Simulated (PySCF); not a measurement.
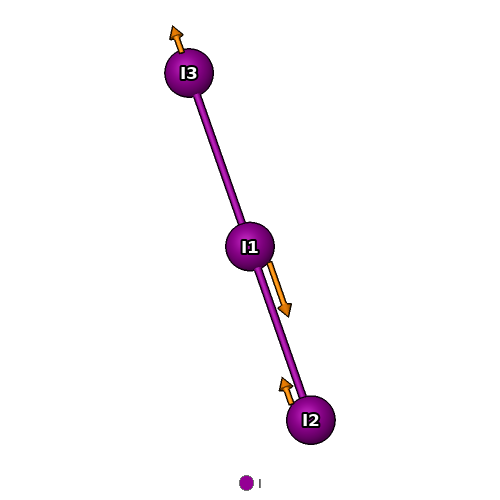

The arrows show one normal mode. Charge −1, singlet. Harmonic vibrations computed with RKS-based PBE0, I def2-SVPD with ECP28; scalar-relativistic core potentials; density fitting (PySCF 2.14.0) at a stationary point of the same level.

### Describe the motion.

Mostly out-of-phase stretching of 2 I–I bonds.

### Estimate its harmonic wavenumber.

141 cm⁻¹, symmetry σu+ in D∞h, infrared intensity 109 km/mol; it is mode 4 of 4 counted from the lowest.

Cost: the PySCF run behind this (3 atoms in its input) took 15 s of wall time on 4 threads (processor not recorded).
